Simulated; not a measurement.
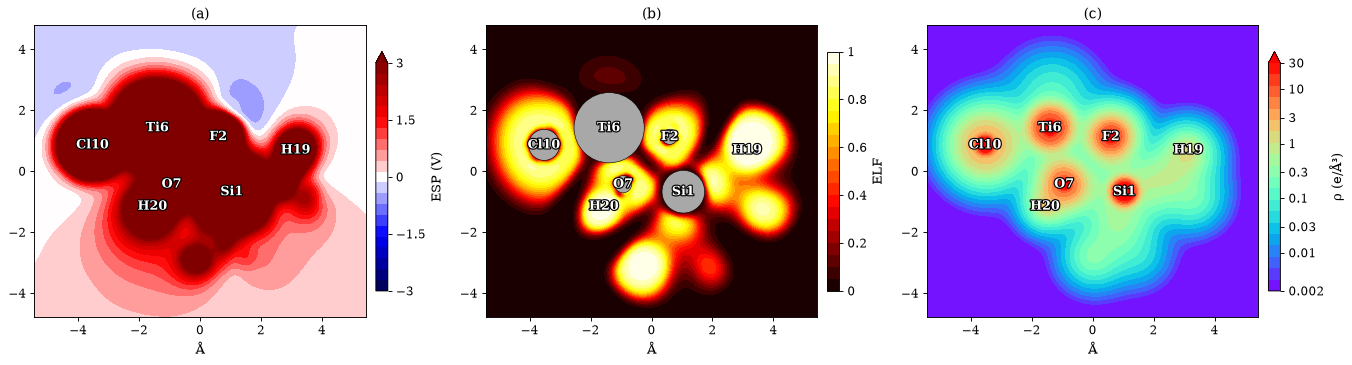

Figure 1: C$_{3}$H$_{10}$Cl$_{3}$FOSiTi. (a) molecular electrostatic potential; (b) electron localisation function; (c) total electron density on the plane of atoms F2, Si1 and O7. Grey discs cover the atomic cores in the ELF map.

A transition-state structure; geometry: PBE0-D4/def2-TZVP.

Level of theory: RKS PBE0-D4/def2-TZVPP.

```xyz
20

Si   -0.3778   -0.0272   -0.4037
F     0.6088   -1.3133    0.4990
C    -0.1134    1.4654   -1.5276
C    -1.8451    0.1768    0.7222
C    -0.7149   -1.3646   -1.6824
Ti    1.9012   -0.5055    1.8146
O     0.9632    0.8203    0.8025
Cl    3.5537   -1.6422    0.9616
Cl    0.9342   -1.5127    3.4875
Cl    2.9929    1.1080    2.8518
H    -0.1561    2.4251   -1.0059
H     0.8522    1.4023   -2.0378
H    -0.8855    1.4695   -2.3018
H    -2.7640    0.1711    0.1286
H    -1.8110    1.1113    1.2854
H    -1.9063   -0.6492    1.4352
H     0.1825   -1.5845   -2.2680
H    -1.4832   -1.0193   -2.3801
H    -1.0478   -2.2984   -1.2264
H     1.1163    1.7672    0.8453
```

### Read the bonding off the picture.

Atoms in the plane: Si, F, Ti, O, Cl and H.
Si–F (1.86 Å): the density is about 0.63 e/Å³ at the midpoint; the ELF peaks at about 0.85 in the valence shell of F, 0.6 Å from its nucleus, and is about 0.55 at the midpoint.
Ti–O (1.91 Å): ρ at the midpoint is about 0.79 e/Å³; the ELF peaks at about 0.85 in the valence shell of O, 0.6 Å from its nucleus, and is about 0.25 at the midpoint.
Si–O (1.99 Å): the density is about 0.53 e/Å³ at the midpoint, with its minimum of 0.41 e/Å³ about 0.8 Å from Si; the ELF peaks at about 0.90 in the valence shell of O, 0.6 Å from its nucleus, and is about 0.60 at the midpoint.
Ti–F (2.01 Å): the density is about 0.54 e/Å³ at the midpoint; the ELF peaks at about 0.85 in the valence shell of F, 0.5 Å from its nucleus, and drops to about 0.15 between the two atoms.
Ti–Cl (2.21 Å): ρ is about 0.69 e/Å³ halfway; the ELF peaks at about 0.85 in the valence shell of Cl, 0.8 Å from its nucleus, and is about 0.50 at the midpoint.
Outside the dense part of the molecule the potential is most negative (−0.6 V) near F2.

Cost: the PBE0-D4/def2-TZVPP run behind this (20 atoms in its input) took 2.5 s on one NVIDIA H100 GPU, with 11 threads of AMD EPYC 7R13. Launch command: `dft run in.yaml --threads 11 --pin off --events-out ev --progress --plain --max-ram 110592MiB --backend cuda --devices 0, --max-vram 75GiB`. The host was shared, and the program was a development build.
